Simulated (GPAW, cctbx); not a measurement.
# Convergence of structure factors with the k-point mesh: GaN

GaN, cubic, space group Fm3̄m (No. 225); a = 4.284 Å. Three structure factors of the conventional cell, by PBE in GPAW, with meshes from 3 × 3 × 3 to 8 × 8 × 8 at a cutoff of 550 eV. The cell and the atoms were relaxed with PBE first.

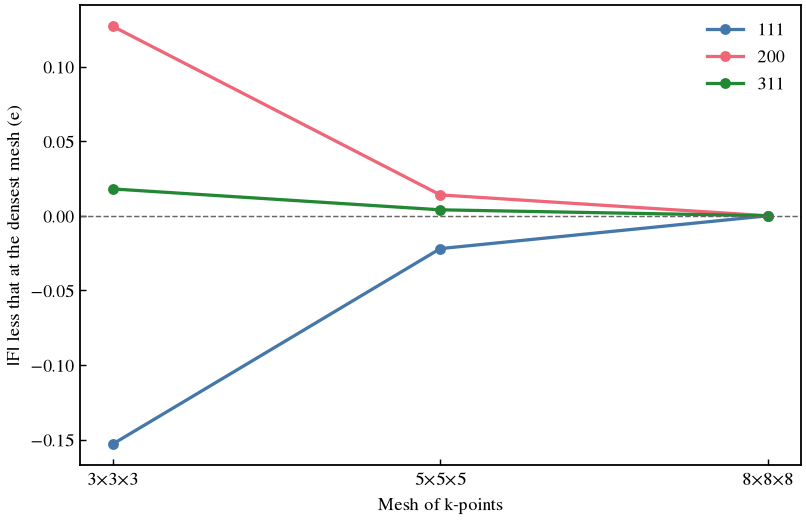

At 3 × 3 × 3 the worst of the three is off by 0.153 e from the last run. From 5 × 5 × 5 on, all three stay within 0.05 e of it. Bonding changes these structure factors by 1.49, 0.78 and 0.42 e.

Values given without a source come from calculations.

Run times and hardware (GaN), on shared hosts:

| program | run | level | atoms | k-mesh | cutoff | hardware | runs | wall time |
| --- | --- | --- | --- | --- | --- | --- | --- | --- |
| GPAW | SCF and density | PBE | 2 | 8×8×8 | 550 eV | 4 MPI ranks of Arm Neoverse V1 | 1 | 4.9 s |
| cctbx | structure factors | – | – | – | – | 1 thread of Arm Neoverse V1 | 3 | 0.28 to 0.3 s each |
| GPAW | SCF and density | PBE | 2 | 5×5×5 | 550 eV | 4 MPI ranks of Arm Neoverse V1 | 1 | 4.4 s |
| GPAW | SCF and density | PBE | 2 | 3×3×3 | 550 eV | 4 MPI ranks of Arm Neoverse V1 | 1 | 4.1 s |

Each time is that of one step. Some steps read the files of earlier runs, which need not all be listed here.
